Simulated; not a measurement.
## Run report: Ge4Si4CO, geometry relaxation (part 1 of 3)

The run: geometry relaxation of Ge4Si4CO (slab, 10 atoms in the cell). Method and program: DFT PBE+D3(BJ), scalar-relativistic, plane waves, PAW, PAW set soft_1, no spin polarisation.

The input holds or restrains some coordinates. Forces given for the steps count only the free coordinates. Figures and captions count atoms from 1; the log counts them from 0 in places.

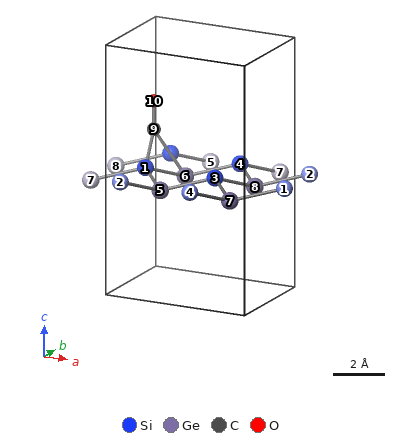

Figure 1. The structure as given in the input (ball-and-stick view of the cell of the calculation, with the vacuum cut short, seen slightly off an axis; neighbours outside the cell are drawn fainter; atoms are numbered from 1 in the order of the input). An atom can appear more than once, as a periodic image.

## Input file
```yaml
crystal:
  lattice:
    - [7.8413033376, -1.0e-10, 0.0]
    - [-3.9206516688, 6.7907678892, 0.0]
    - [0.0, 0.0, 17.2380094426]
  atoms:
    - { symbol: Si, position: [0.1666666667, 0.3333333333, 0.2661565686] }
    - { symbol: Si, position: [0.1666666667, 0.8333333333, 0.2661565686] }
    - { symbol: Si, position: [0.6666666667, 0.3333333333, 0.2661565686] }
    - { symbol: Si, position: [0.6666666667, 0.8333333333, 0.2661565686] }
    - { symbol: Ge, position: [0.3333333333, 0.1666666667, 0.2320453538] }
    - { symbol: Ge, position: [0.3333333333, 0.6666666667, 0.2320453538] }
    - { symbol: Ge, position: [0.8333333333, 0.1666666667, 0.2320453538] }
    - { symbol: Ge, position: [0.8333333333, 0.6666666667, 0.2320453538] }
    - { symbol: C, position: [0.1666666667, 0.5, 0.3450928037] }
    - { symbol: O, position: [0.1666666667, 0.5, 0.4118058429] }
basis:
  ecutwfc: 420
kpoints:
  mp_grid: { grid: [6, 6, 1] }
hamiltonian:
  xc: pbe
  pseudopotentials: { kind: paw, paw: { folder: soft_1 } }
  dispersion: d3bj
scf:
  occupations: { method: gaussian, width: 0.1 }
output:
  forces: true
  eigenvalues: true
  write_density: true
  write_potential: true
  elf: true
  volumetric_format: npy
relax:
  adjacent_minimum: "off"
  f_tol: 0.025
  max_steps: 16
  constraints: [{ sites: [0, 1, 2, 3, 4, 5, 6, 7] }, { sites: [8, 9], fix: xy }]
efield:
  axis: 3
  dipole_correction: true
  ramp_width: 0.04
```

Run on 1 thread of Arm Neoverse N1, 98 GiB of memory available, shared host.

Command:
```bash
dft run input.yaml --threads 1 --pin off --max-ram 3072MiB --backend cpu --events-out ev --progress --plain --runs-dir out
```

## What the program printed
```
Engine: dft, aarch64-unknown-linux-gnu
Pseudopotentials: kind: paw
Pseudopotential: Si, paw, valence charge 4, recommended cutoff 420 eV (normal), [file]
Pseudopotential: Ge, paw, valence charge 14, recommended cutoff 420 eV (normal), [file]
Pseudopotential: C, paw, valence charge 4, recommended cutoff 420 eV (normal), [file]
Pseudopotential: O, paw, valence charge 6, recommended cutoff 420 eV (normal), [file]
Functional definition: PBE
  parameter kappa = 0.804
  parameter beta = 0.06672455060314922
  exchange = pbe_x(kappa = kappa, mu = beta*pi^2/3)
  correlation = pbe_c(beta = beta)
Crystal: 10 atoms, lattice volume = 917.898 Å³
Basis set: ecut = 420 eV, 17871 PW (Γ), exchange–correlation on 108×108×240 points (8 copies of the dense FFT grid, shifted against one another)
Bands: 51, of which v1, the nominal top of the filled ones, is band 41 counted from 1 (40 counted from 0)
Symmetry: 1 space group operations
Space group: P1 (ITA 1), of the structure as read, at distance tolerance 9.7e-5 Å
k-points: 20 of 36 (time reversal used)
Non-local potential: Si, projectors of the file, l = 0: 2, l = 1: 2, l = 2: 1
Non-local potential: Ge, projectors of the file, l = 0: 2, l = 1: 2, l = 2: 3, l = 3: 1
Non-local potential: C, projectors of the file, l = 0: 2, l = 1: 2, l = 2: 1
Non-local potential: O, projectors of the file, l = 0: 2, l = 1: 2, l = 2: 1
PAW form: soft (Blöchl's): semilocal exchange-correlation on the pseudo side does not see the compensation charge
PAW one-centre angular grid: Si, 110 points (default); XC on 64 Gauss nodes
PAW one-centre angular grid: Ge, 590 points (default); XC on 64 Gauss nodes
PAW one-centre angular grid: C, 110 points (default); XC on 64 Gauss nodes
PAW one-centre angular grid: O, 110 points (default); XC on 64 Gauss nodes
Initial density: superposition of atomic densities (neutral atoms: chi_scale 0, normalization atom)
Initial wavefunctions: pseudopotential atomic-orbital guess
Functional: x = pbe(κ = 0.804, μ = 0.2195149727645171), c = pbe(β = 0.06672455060314922)
SCF iter   1: F=—  HF=-20537.670710 eV  |F-HF|=—  |Δ(HF+E_count)|=         —  Δρ=2.89e-2  dr2=9.30e0  ethr=3.10e-3  p=0.000 e·Å  D=1.51e-6 V/Å  ΔV_dip=-0.00 eV  dr2_dipole=2.96e-1  V_vac-E_F(+/−)=6.05/6.05 eV  ⟨swp⟩=13.3  Hψ=5729  notcnv=0
efield: sawtooth ramp at fractional position 0.8019 (placed from the atoms, in the widest stretch of the axis that holds none; the zero of the levels goes with the place), width 0.0400; the density the first Hamiltonian is built on has a dipole p = 0.000 e·Å; the dipole correction subtracts the counter field D = 1.51e-6 V/Å, which shifts the + side's vacuum level by -0.00 eV against the − side's; the planar-averaged density in the ramp window peaks in size at 1.1e-6 e/Å³
preconditioner: auto → LDOS  [insulator: Δε(μ)=0.149 eV  Ē_g=8.086 eV  σ=0.100 eV  W_gap=0.69  n_scr=94 (ndim 8)  ℏωp=7.8 eV  f_vac=0.678  D(μ)=0.95/eV (n_scr^D=2)  ε∞_Penn≈1.9  β→1.0]
SCF iter   2: F=—  HF=-20536.212511 eV  |F-HF|=—  |Δ(HF+E_count)|=    1.46e0  Δρ=1.53e-2  dr2=2.80e0  ethr=3.10e-3  p=-0.171 e·Å  D=-3.37e-2 V/Å  ΔV_dip=0.58 eV  dr2_dipole=1.52e-1  V_vac-E_F(+/−)=4.36/3.78 eV  ⟨swp⟩=4.7  Hψ=2185  notcnv=0  defer=59
SCF iter   3: F=—  HF=-20535.685452 eV  |F-HF|=—  |Δ(HF+E_count)|=   5.27e-1  Δρ=2.02e-3  dr2=6.55e-2  ethr=3.10e-3  p=-0.106 e·Å  D=-2.08e-2 V/Å  ΔV_dip=0.36 eV  dr2_dipole=1.87e-3  V_vac-E_F(+/−)=4.87/4.51 eV  ⟨swp⟩=3.2  Hψ=1871  notcnv=0  defer=60
SCF iter   4: F=—  HF=-20535.678612 eV  |F-HF|=—  |Δ(HF+E_count)|=   6.84e-3  Δρ=8.08e-4  dr2=1.93e-2  ethr=7.99e-5  p=-0.144 e·Å  D=-2.84e-2 V/Å  ΔV_dip=0.49 eV  dr2_dipole=1.48e-3  V_vac-E_F(+/−)=4.90/4.41 eV  ⟨swp⟩=2.5  Hψ=1529  notcnv=0  defer=60
SCF iter   5: F=—  HF=-20535.675472 eV  |F-HF|=—  |Δ(HF+E_count)|=   3.14e-3  Δρ=3.37e-4  dr2=1.12e-3  ethr=2.36e-5  p=-0.128 e·Å  D=-2.52e-2 V/Å  ΔV_dip=0.43 eV  dr2_dipole=2.33e-6  V_vac-E_F(+/−)=4.86/4.43 eV  ⟨swp⟩=2.0  Hψ=1176  notcnv=0  defer=60
SCF iter   6: F=—  HF=-20535.675478 eV  |F-HF|=—  |Δ(HF+E_count)|=   6.25e-6  Δρ=8.32e-5  dr2=8.28e-5  ethr=1.36e-6  p=-0.129 e·Å  D=-2.55e-2 V/Å  ΔV_dip=0.44 eV  dr2_dipole=1.95e-6  V_vac-E_F(+/−)=4.86/4.42 eV  ⟨swp⟩=2.0  Hψ=1442  notcnv=0  defer=60
SCF iter   7: F=-20535.675512 eV  HF=-20535.675511 eV  |F-HF|=1.38e-6  |Δ(HF+E_count)|=   3.31e-5  Δρ=2.86e-5  dr2=1.52e-5  ethr=1.91e-8  p=-0.129 e·Å  D=-2.54e-2 V/Å  ΔV_dip=0.44 eV  dr2_dipole=4.30e-8  V_vac-E_F(+/−)=4.86/4.42 eV  ⟨swp⟩=26.2  Hψ=12531  notcnv=0
SCF 1 converged in 7 iterations: F = -20535.675512 eV  dr2 = 1.52e-5
  greatest PAW one-centre occupation: 0.998 electrons in one spin orbital (limit 2), on the Ge atom at site 5 (counted from 0), in its partial waves of l = 2
relax step   1: F+E_penalty+E_count = -20535.67551223 eV  Δ(F+E_penalty+E_count) = +0.000e0 eV  max|allowed force component| = 2.839e0 eV/Å  Δτ_max = 0.0000 Å  (7 SCF iters, dr2 threshold 1.56e-5 eV, accepted)
Initial density: handed on by an earlier stage of this run
Initial wavefunctions: those handed on with the density
iter 1 solved again at ethr=1.26e-4 eV; its pass at ethr=3.10e-3 eV (dr2=1.03e-1 eV) is discarded
SCF iter   1: F=—  HF=-20535.845409 eV  |F-HF|=—  |Δ(HF+E_count)|=         —  Δρ=5.00e-3  dr2=1.08e-1  ethr=1.26e-4  p=-0.129 e·Å  D=-2.54e-2 V/Å  ΔV_dip=0.44 eV  dr2_dipole=4.50e-5  V_vac-E_F(+/−)=4.83/4.39 eV  ⟨swp⟩=1.0  Hψ=3393  notcnv=0  defer=58
efield: sawtooth ramp at fractional position 0.8019 (handed on by an earlier solve), width 0.0400; the density the first Hamiltonian is built on has a dipole p = -0.129 e·Å; the dipole correction subtracts the counter field D = -2.54e-2 V/Å, which shifts the + side's vacuum level by +0.44 eV against the − side's; the planar-averaged density in the ramp window peaks in size at 1.3e-6 e/Å³
preconditioner: auto → LDOS  [metal: Δε(μ)=0.062 eV  Ē_g=7.653 eV  σ=0.100 eV  W_gap=0.32  n_scr=94 (ndim 8)  ℏωp=7.8 eV  f_vac=0.699  D(μ)=1.46/eV (n_scr^D=2)  β→1.0]
SCF iter   2: F=—  HF=-20535.839050 eV  |F-HF|=—  |Δ(HF+E_count)|=   6.36e-3  Δρ=2.15e-3  dr2=7.07e-2  ethr=1.26e-4  p=-0.160 e·Å  D=-3.15e-2 V/Å  ΔV_dip=0.54 eV  dr2_dipole=1.38e-5  V_vac-E_F(+/−)=4.98/4.44 eV  ⟨swp⟩=2.9  Hψ=1732  notcnv=0  defer=58
SCF iter   3: F=—  HF=-20535.825074 eV  |F-HF|=—  |Δ(HF+E_count)|=   1.40e-2  Δρ=4.63e-4  dr2=3.50e-3  ethr=8.63e-5  p=-0.145 e·Å  D=-2.86e-2 V/Å  ΔV_dip=0.49 eV  dr2_dipole=7.93e-8  V_vac-E_F(+/−)=4.91/4.41 eV  ⟨swp⟩=2.0  Hψ=1622  notcnv=0  defer=60
SCF iter   4: F=—  HF=-20535.824675 eV  |F-HF|=—  |Δ(HF+E_count)|=   3.99e-4  Δρ=1.43e-4  dr2=6.38e-4  ethr=4.27e-6  p=-0.146 e·Å  D=-2.87e-2 V/Å  ΔV_dip=0.49 eV  dr2_dipole=3.47e-6  V_vac-E_F(+/−)=4.91/4.42 eV  ⟨swp⟩=2.0  Hψ=1303  notcnv=0  defer=60
SCF iter   5: F=—  HF=-20535.824557 eV  |F-HF|=—  |Δ(HF+E_count)|=   1.18e-4  Δρ=3.70e-5  dr2=1.47e-5  ethr=7.78e-7  p=-0.144 e·Å  D=-2.85e-2 V/Å  ΔV_dip=0.49 eV  dr2_dipole=3.89e-7  V_vac-E_F(+/−)=4.91/4.42 eV  ⟨swp⟩=2.0  Hψ=1221  notcnv=0  defer=60
SCF iter   6: F=-20535.824568 eV  HF=-20535.824566 eV  |F-HF|=2.49e-6  |Δ(HF+E_count)|=   8.69e-6  Δρ=1.39e-5  dr2=2.80e-6  ethr=1.79e-8  p=-0.145 e·Å  D=-2.86e-2 V/Å  ΔV_dip=0.49 eV  dr2_dipole=2.83e-7  V_vac-E_F(+/−)=4.91/4.42 eV  ⟨swp⟩=22.6  Hψ=10713  notcnv=0
SCF 2 converged in 6 iterations: F = -20535.824568 eV  dr2 = 2.80e-6
relax step   2: F+E_penalty+E_count = -20535.82456832 eV  Δ(F+E_penalty+E_count) = -1.491e-1 eV  max|allowed force component| = 1.004e0 eV/Å  Δτ_max = 0.1061 Å  (6 SCF iters, dr2 threshold 1.00e-4 eV, accepted)
[... from here on the SCF iterations and repeated set-up lines of each step are left out, up to the last step ...]
SCF 3 converged in 6 iterations: F = -20535.916108 eV  dr2 = 2.38e-6
relax step   3: F+E_penalty+E_count = -20535.91610826 eV  Δ(F+E_penalty+E_count) = -9.154e-2 eV  max|allowed force component| = 1.164e0 eV/Å  Δτ_max = 0.1273 Å  (6 SCF iters, dr2 threshold 6.30e-5 eV, accepted)
SCF 4 converged in 5 iterations: F = -20535.951417 eV  dr2 = 8.83e-6
relax step   4: F+E_penalty+E_count = -20535.95141730 eV  Δ(F+E_penalty+E_count) = -3.531e-2 eV  max|allowed force component| = 4.473e-1 eV/Å  Δτ_max = 0.0804 Å  (5 SCF iters, dr2 threshold 1.00e-4 eV, accepted)
SCF 5 converged in 6 iterations: F = -20536.027993 eV  dr2 = 3.11e-6
relax step   5: F+E_penalty+E_count = -20536.02799264 eV  Δ(F+E_penalty+E_count) = -7.658e-2 eV  max|allowed force component| = 3.981e-1 eV/Å  Δτ_max = 0.1951 Å  (6 SCF iters, dr2 threshold 2.95e-5 eV, accepted)
SCF 6 converged in 7 iterations: F = -20536.168190 eV  dr2 = 4.85e-6
relax step   6: F+E_penalty+E_count = -20536.16819040 eV  Δ(F+E_penalty+E_count) = -1.402e-1 eV  max|allowed force component| = 1.079e0 eV/Å  Δτ_max = 0.1952 Å  (7 SCF iters, dr2 threshold 2.34e-5 eV, accepted)
SCF 7 converged in 6 iterations: F = -20536.321939 eV  dr2 = 3.27e-5
relax step   7: F+E_penalty+E_count = -20536.32193880 eV  Δ(F+E_penalty+E_count) = -1.537e-1 eV  max|allowed force component| = 4.078e-1 eV/Å  Δτ_max = 0.1991 Å  (6 SCF iters, dr2 threshold 1.00e-4 eV, accepted)
SCF 8 converged in 7 iterations: F = -20536.427854 eV  dr2 = 4.24e-6
relax step   8: F+E_penalty+E_count = -20536.42785420 eV  Δ(F+E_penalty+E_count) = -1.059e-1 eV  max|allowed force component| = 3.009e-1 eV/Å  Δτ_max = 0.1955 Å  (7 SCF iters, dr2 threshold 2.37e-5 eV, accepted)
SCF 9 converged in 7 iterations: F = -20536.503661 eV  dr2 = 3.07e-7
relax step   9: F+E_penalty+E_count = -20536.50366101 eV  Δ(F+E_penalty+E_count) = -7.581e-2 eV  max|allowed force component| = 2.524e-1 eV/Å  Δτ_max = 0.1950 Å  (7 SCF iters, dr2 threshold 1.29e-5 eV, accepted)
SCF 10 converged in 6 iterations: F = -20536.553790 eV  dr2 = 1.23e-5
relax step  10: F+E_penalty+E_count = -20536.55378968 eV  Δ(F+E_penalty+E_count) = -5.013e-2 eV  max|allowed force component| = 1.040e-1 eV/Å  Δτ_max = 0.1950 Å  (6 SCF iters, dr2 threshold 3.47e-5 eV, accepted)
SCF 11 converged in 7 iterations: F = -20536.582744 eV  dr2 = 8.97e-7
relax step  11: F+E_penalty+E_count = -20536.58274421 eV  Δ(F+E_penalty+E_count) = -2.895e-2 eV  max|allowed force component| = 1.160e-1 eV/Å  Δτ_max = 0.1950 Å  (7 SCF iters, dr2 threshold 1.83e-6 eV, accepted)
SCF 12 converged in 8 iterations: F = -20536.596189 eV  dr2 = 2.25e-8
relax step  12: F+E_penalty+E_count = -20536.59618869 eV  Δ(F+E_penalty+E_count) = -1.344e-2 eV  max|allowed force component| = 2.337e-2 eV/Å  Δτ_max = 0.1949 Å  (8 SCF iters, dr2 threshold 2.28e-6 eV, accepted)
SCF 13 converged in 2 iterations: F = -20536.596189 eV  dr2 = 7.38e-8
relax step  13: F+E_penalty+E_count = -20536.59618865 eV  Δ(F+E_penalty+E_count) = +3.931e-8 eV  max|allowed force component| = 2.303e-2 eV/Å  Δτ_max = 0.0000 Å  (2 SCF iters, accepted)
SCF 14 converged in 8 iterations: F = -20536.598941 eV  dr2 = 5.16e-9
relax step  14: F+E_penalty+E_count = -20536.59894077 eV  Δ(F+E_penalty+E_count) = -2.752e-3 eV  max|allowed force component| = 6.279e-2 eV/Å  Δτ_max = 0.1168 Å  (8 SCF iters, accepted)
SCF 15 converged in 5 iterations: F = -20536.594393 eV  dr2 = 1.99e-7
relax step  15: F+E_penalty+E_count = -20536.59439292 eV  Δ(F+E_penalty+E_count) = +4.548e-3 eV  max|allowed force component| = 1.021e0 eV/Å  Δτ_max = 0.0224 Å  (5 SCF iters, dr2 threshold 3.83e-6 eV, rejected (line search))
SCF iter   1: F=—  HF=-20536.599773 eV  |F-HF|=—  |Δ(HF+E_count)|=         —  Δρ=6.28e-4  dr2=2.52e-3  ethr=1.43e-5  p=0.003 e·Å  D=5.68e-4 V/Å  ΔV_dip=-0.01 eV  dr2_dipole=2.26e-5  V_vac-E_F(+/−)=4.48/4.49 eV  ⟨swp⟩=3.0  Hψ=2155  notcnv=0  defer=13
efield: sawtooth ramp at fractional position 0.8019 (handed on by an earlier solve), width 0.0400; the density the first Hamiltonian is built on has a dipole p = 0.003 e·Å; the dipole correction subtracts the counter field D = 5.68e-4 V/Å, which shifts the + side's vacuum level by -0.01 eV against the − side's; the planar-averaged density in the ramp window peaks in size at 7.7e-7 e/Å³
preconditioner: auto → LDOS  [metal: Δε(μ)=0.024 eV  Ē_g=7.575 eV  σ=0.100 eV  W_gap=0.13  n_scr=94 (ndim 8)  ℏωp=7.8 eV  f_vac=0.675  D(μ)=1.24/eV (n_scr^D=2)  β→1.0]
SCF iter   2: F=—  HF=-20536.600605 eV  |F-HF|=—  |Δ(HF+E_count)|=   8.32e-4  Δρ=7.70e-4  dr2=6.70e-3  ethr=3.08e-6  p=0.018 e·Å  D=3.62e-3 V/Å  ΔV_dip=-0.06 eV  dr2_dipole=7.98e-5  V_vac-E_F(+/−)=4.43/4.49 eV  ⟨swp⟩=3.0  Hψ=2099  notcnv=0  defer=14  recentre
SCF iter   3: F=—  HF=-20536.599210 eV  |F-HF|=—  |Δ(HF+E_count)|=   1.40e-3  Δρ=3.68e-4  dr2=1.17e-3  ethr=3.08e-6  p=0.006 e·Å  D=1.26e-3 V/Å  ΔV_dip=-0.02 eV  dr2_dipole=1.43e-5  V_vac-E_F(+/−)=4.47/4.49 eV  ⟨swp⟩=3.0  Hψ=1855  notcnv=0  defer=14
SCF iter   4: F=—  HF=-20536.598968 eV  |F-HF|=—  |Δ(HF+E_count)|=   2.42e-4  Δρ=4.93e-5  dr2=7.25e-6  ethr=1.43e-6  p=0.010 e·Å  D=1.93e-3 V/Å  ΔV_dip=-0.03 eV  dr2_dipole=1.78e-8  V_vac-E_F(+/−)=4.46/4.49 eV  ⟨swp⟩=2.0  Hψ=1624  notcnv=0  defer=14
SCF iter   5: F=—  HF=-20536.599057 eV  |F-HF|=—  |Δ(HF+E_count)|=   8.88e-5  Δρ=5.00e-6  dr2=1.25e-7  ethr=8.84e-9  p=0.010 e·Å  D=1.91e-3 V/Å  ΔV_dip=-0.03 eV  dr2_dipole=1.72e-9  V_vac-E_F(+/−)=4.46/4.49 eV  ⟨swp⟩=2.0  Hψ=1795  notcnv=0  defer=14
SCF iter   6: F=-20536.599057 eV  HF=-20536.599057 eV  |F-HF|=9.71e-9  |Δ(HF+E_count)|=   4.33e-9  Δρ=8.59e-7  dr2=1.26e-8  ethr=1.22e-10  p=0.010 e·Å  D=1.92e-3 V/Å  ΔV_dip=-0.03 eV  dr2_dipole=2.34e-9  V_vac-E_F(+/−)=4.46/4.49 eV  ⟨swp⟩=16.4  Hψ=7484  notcnv=0
SCF 16 converged in 6 iterations: F = -20536.599057 eV  dr2 = 1.26e-8
relax step  16: F+E_penalty+E_count = -20536.59905651 eV  Δ(F+E_penalty+E_count) = -1.157e-4 eV  max|allowed force component| = 5.211e-3 eV/Å  Δτ_max = 0.0109 Å  (6 SCF iters, accepted)
```

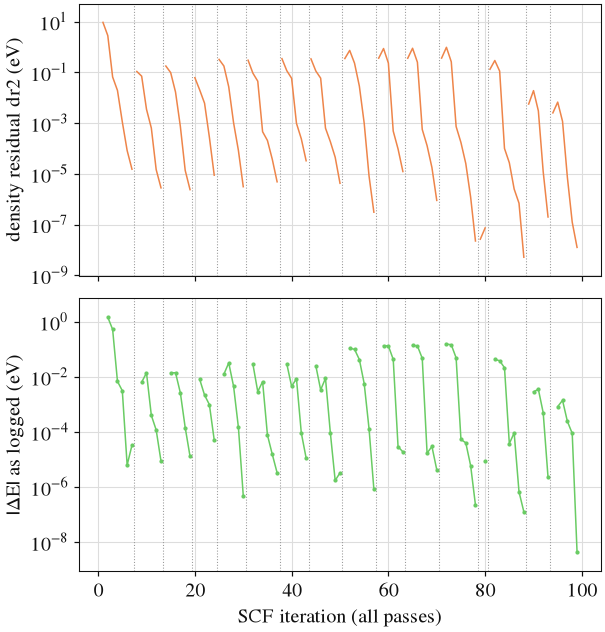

Figure 2. Convergence of the self-consistent field: density residual dr2 and size of the energy change against the SCF iteration. The dotted lines part the SCF passes of the relaxation: geometry steps, rejected trials and re-solves on a re-selected basis. The 16 passes take 2 to 8 iterations each, 99 in all.

Time and hardware: the PBE+D3(BJ) relaxation behind this (10 atoms in its input) needed 47 min of wall time on one thread of Arm Neoverse N1. The machine was shared, so the time is rough. The program was a development build.
